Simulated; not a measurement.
## Electronic structure of ClF$_{3}$Ge$_{2}$ (SMILES [F][Ge-]1[F+][Ge-]([Cl])[F+]1) in real space

The calculation's input:

```
crystal:
  periodic: [false, false, false]
  atoms:
    - {symbol: Cl, position_ang: [-1.955262, 0.308855, -4.323762]}
    - {symbol: F, position_ang: [-1.434238, 3.178898, -3.137691]}
    - {symbol: F, position_ang: [0.752173, 1.670195, -2.379532]}
    - {symbol: F, position_ang: [-1.821174, 1.462240, -1.396776]}
    - {symbol: Ge, position_ang: [-0.309479, 2.784076, -1.517186]}
    - {symbol: Ge, position_ang: [-2.924272, 1.823902, -3.045148]}
basis:
  gaussian: {orbitals: def2-SVPD}
hamiltonian: {xc: pbe0}
output: {forces: true, orbitals: {seedname: orbitals}}
```

Command:

```sh
dft run input.yaml --threads 2 --pin off --max-ram 4350MiB --events-out events.jsonl --progress --plain --runs-dir runs
```

Geometry: PBE-D3(BJ)/def2-SVP.

All numbers below come from isolated molecule in a Gaussian basis; Kohn-Sham density functional theory, functional PBE0.

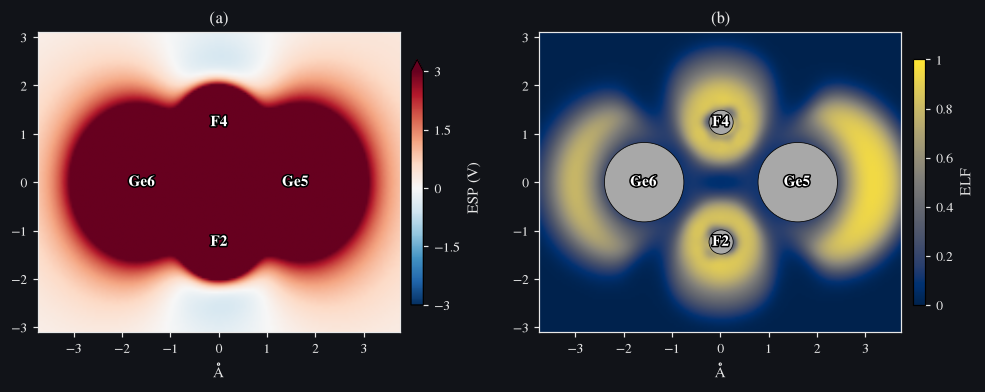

Figure 1. (a) electrostatic potential; (b) electron localisation function on the plane of atoms F2, Ge6 and F4. Grey discs cover the atomic cores in the ELF map.

Describe what can be read from this map.

- The plane passes through F and Ge nuclei.
- Ge–F (2.01 Å): the ELF peaks at about 0.85 in the valence shell of F, 0.6 Å from its nucleus, and is about 0.20 at the midpoint.
- The ELF also peaks beside F2, Ge6 and F4, away from the bonds: lone-pair regions.
- In this plane, outside the dense part of the molecule, the potential is most negative (−0.5 V) near F2 and F4.

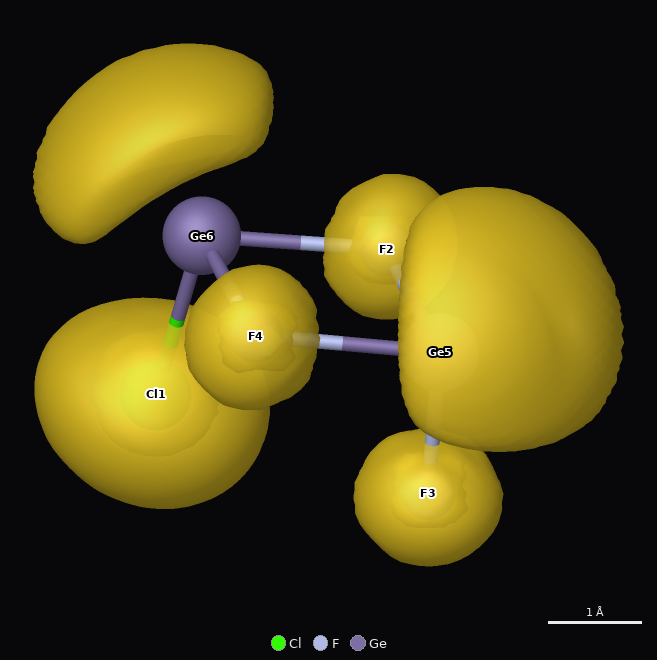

Figure 2. Isosurface of the ELF at 0.75 (yellow), seen at a tilt. Core shells and regions of very low density are left out.

Identify the bonds, lone pairs and shells in this picture.

At this value the surface marks out two lobes on Ge, pointing away from the bonds (lone pairs), one region wrapped around Cl (its valence shell) and three regions wrapped around F (the valence shell of each).


Ge–F (1.76 Å): the ELF peaks at about 0.80 in the valence shell of F, 0.5 Å from its nucleus, and is about 0.20 at the midpoint. Ge–Cl (2.21 Å): the ELF peaks at about 0.85 in the valence shell of Cl, 0.8 Å from its nucleus, and is about 0.60 at the midpoint.

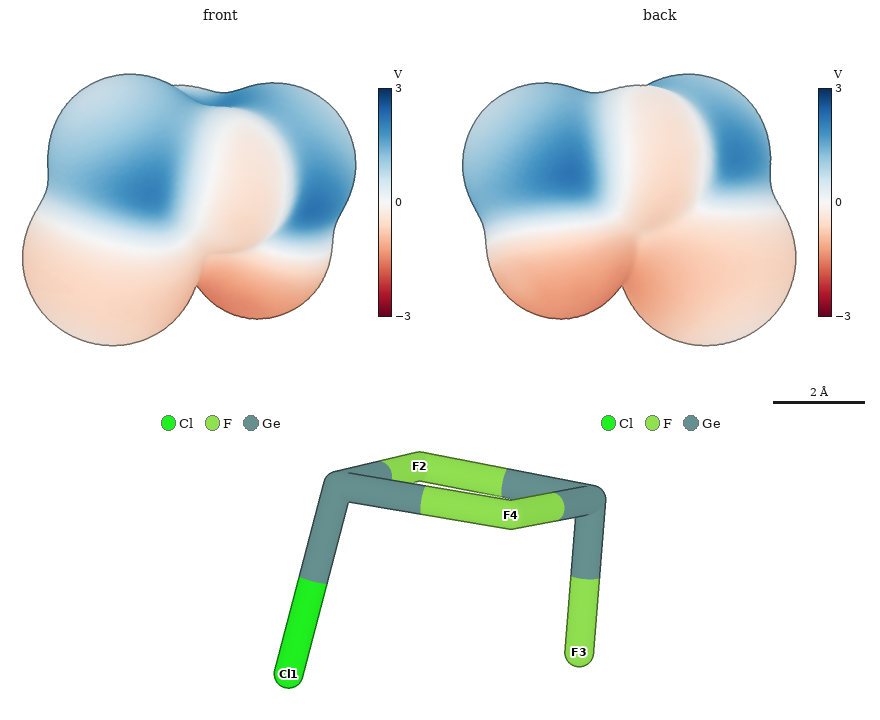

Figure 3. The electrostatic potential painted on the density surface at 0.002 e/bohr³, seen from the front and from behind; red is negative and blue positive. The bare structure is drawn below in the same view.

Describe the electrostatic potential map.

The most negative region (about −1.5 V) lies over F3, the most positive (about +2.1 V) over Ge5.

How polar is the molecule by this calculation?

Its dipole moment is 3.63 D.

Time and hardware: the run behind this (6 atoms in its input) took 4.5 s of wall time on 2 threads of Intel Xeon 6975P-C (Granite Rapids). The host was shared, so the time is rough. The program was a development build.
